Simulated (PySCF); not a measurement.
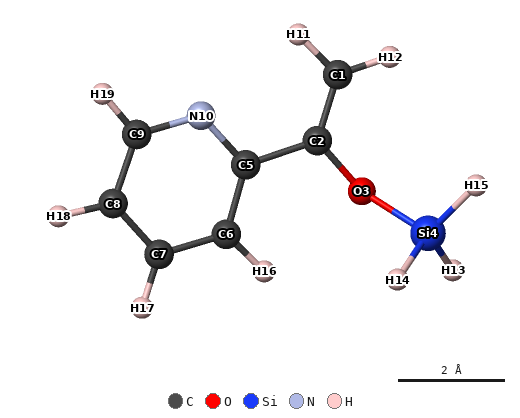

This is the input geometry for a relaxation of C7H9NOSi. A ball-and-stick model, seen face on.

The start comes from GFN2-xTB. Its atoms were then displaced at random by about 0.01 Å.

These are results of PySCF 2.14.0, density-fitted response routines, PBE0-D3(BJ)/def2-SVP geometry optimisation, gas phase, not measurements.

```xyz
19

C     1.0296    2.1638    0.5215
C     0.8234    0.9900   -0.0419
O     1.8133    0.3388   -0.6869
Si    3.1337   -0.5246   -0.1624
C    -0.4766    0.3048   -0.0426
C    -0.6544   -0.9098   -0.6775
C    -1.8844   -1.5213   -0.6265
C    -2.9042   -0.8819    0.0530
C    -2.6460    0.3382    0.6797
N    -1.4674    0.9152    0.6313
H     0.1723    2.6879    0.9884
H     1.9768    2.6705    0.5151
H     3.7504   -0.7162   -1.4397
H     2.6282   -1.7775    0.4583
H     3.8851    0.1993    0.8280
H     0.1729   -1.3558   -1.1942
H    -2.0588   -2.4579   -1.1172
H    -3.9127   -1.3195    0.1275
H    -3.4118    0.8633    1.2067
```

**Where does the relaxation end?**

After 17 geometry steps the energy has fallen by 8.17 kcal/mol. The largest move after the best rigid fit is that of H14, 2.20 Å. Largest moves by element: H 2.20 Å, O 0.73 Å, C 0.65 Å, Si 0.53 Å, N 0.09 Å. Some distances before and after: Si4–H13 1.431 → 1.486 Å, Si4–H15 1.439 → 1.492 Å, C9–H19 1.068 → 1.096 Å, C1–C2 1.318 → 1.341 Å. Among the angles between lasting bonds that change: O3–Si4–H13 97.5° → 104.8°, C2–O3–Si4 133.0° → 126.2°, H13–Si4–H15 117.2° → 110.8°. Among other motions, torsion angles change about C2–O3 by about 75°.

Final geometry:

```xyz
19

C     1.1556    1.6662    0.9160
C     0.8347    0.5449    0.2547
O     1.7293   -0.2896   -0.3325
Si    3.4013   -0.1071   -0.3392
C    -0.5665    0.0868    0.0934
C    -0.8497   -1.1006   -0.5931
C    -2.1780   -1.4955   -0.7203
C    -3.1744   -0.6998   -0.1638
C    -2.7861    0.4661    0.5008
N    -1.5250    0.8502    0.6274
H     0.3513    2.2604    1.3476
H     2.1886    2.0006    1.0341
H     3.9075   -1.2788   -1.1000
H     3.9299   -0.1095    1.0563
H     3.7860    1.1677   -1.0131
H    -0.0325   -1.6879   -1.0106
H    -2.4310   -2.4173   -1.2502
H    -4.2297   -0.9693   -0.2390
H    -3.5418    1.1196    0.9524
```

The end point in the same view:

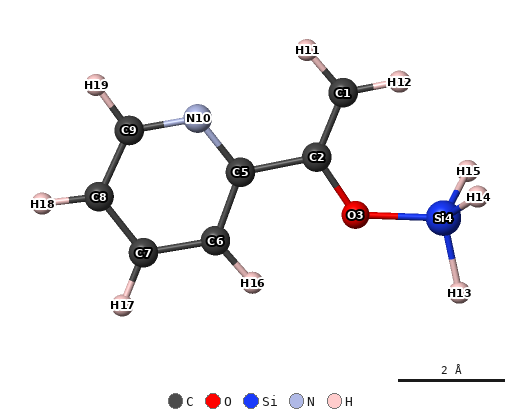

Time and hardware: the PBE0-D3(BJ)/def2-SVP geometry optimisation behind this (19 atoms in its input) took 14 min of wall time on one thread of Intel Xeon at 2.5 GHz, with a peak memory of 0.97 GiB. The host was shared with other jobs.
